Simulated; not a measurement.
# Gate voltage at the highest density: 2H-MoTe2 under 2H-TiBr2, AB

A layer charged from two gates alike needs a voltage that grows with the carrier density; the slope is e over the total capacitance.

How it was computed: unnamed code, plane waves with PAW datasets (the program's set soft_2), PBE-D3(BJ); isolated slab, charged sheets 4 Å from the outer atoms behind model barriers, atoms held, Fermi-Dirac smearing of 0.05 eV. The voltage is that of the gates (their mean) against the layer's Fermi level, from the uncharged case, which has a gap of 0.45 eV.

| run | added electrons (10¹³ per cm²) | gate voltage (V) |
| --- | --- | --- |
| run 1 | 1.00 | 0.43 |
| run 2 | 2.00 | 0.75 |
| run 3 | 4.00 | 1.35 |
| run 4 | 7.00 | 2.19 |
| run 5 | 11.00 | ? |

Q: Estimate the withheld value from the rows shown.

A least-squares line through the 4 rows shown has slope 0.2924 and intercept 0.1566; no row lies more than 0.02 V off it. The capacitance is 1.602/0.2924 = 5.48 µF/cm², against 4.43 µF/cm² for plates 4 Å apart in vacuum on both sides; it is the larger, as where the added charge has its centre outside the outer atoms (not examined here). The intercept is mostly the shift of the Fermi level from inside the gap to the band edge. At 11.00 it gives 0.2924 × 11.00 + 0.1566 = 3.37 V, beyond the rows fitted. Rounding and scatter of the rows alone allow about ±0.060 V there.

The run itself gives 3.28 V: a miss of −0.09 V, or 2.7 % of the value. The capacitance rises a little towards the highest density.

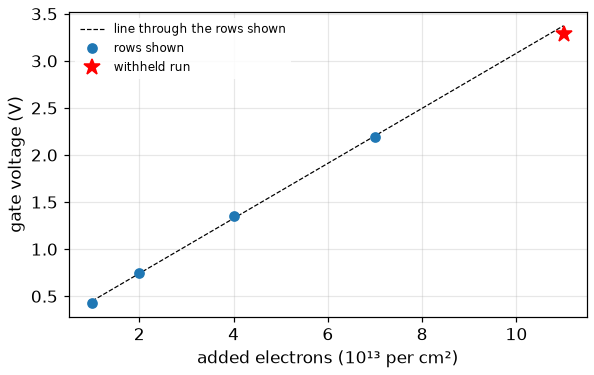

The fit and the withheld run.

Caveats: The gates are model sheets, not atoms, and low densities sample few k-points. Spin-orbit coupling is left out, which changes the bands of elements this heavy.

Measured cost of this study's runs, whether or not they are used above (PBE-D3(BJ), TiTe2MoBr2, 6 atoms, cutoff 420 eV), all on 4 threads of Arm Neoverse V1, shared host:

| run | charge | k-mesh | wall time |
| --- | --- | --- | --- |
| cell relaxation | 0 | 12×12×1 | 2.1 min |
| SCF, bands and DOS | 0 | 36×36×1 | 2.8 min |
| SCF | -0.010398 | 36×36×1 | 3.2 min |
| SCF | -0.020798 | 36×36×1 | 3 min |
| SCF | -0.041596 | 36×36×1 | 2.9 min |
| SCF | -0.072792 | 36×36×1 | 2.6 min |
| SCF | -0.114386 | 36×36×1 | 2.5 min |
| SCF, bands and DOS | +0.020798 | 36×36×1 | 3.3 min |
| SCF, bands and DOS | +0.062392 | 36×36×1 | 3.4 min |
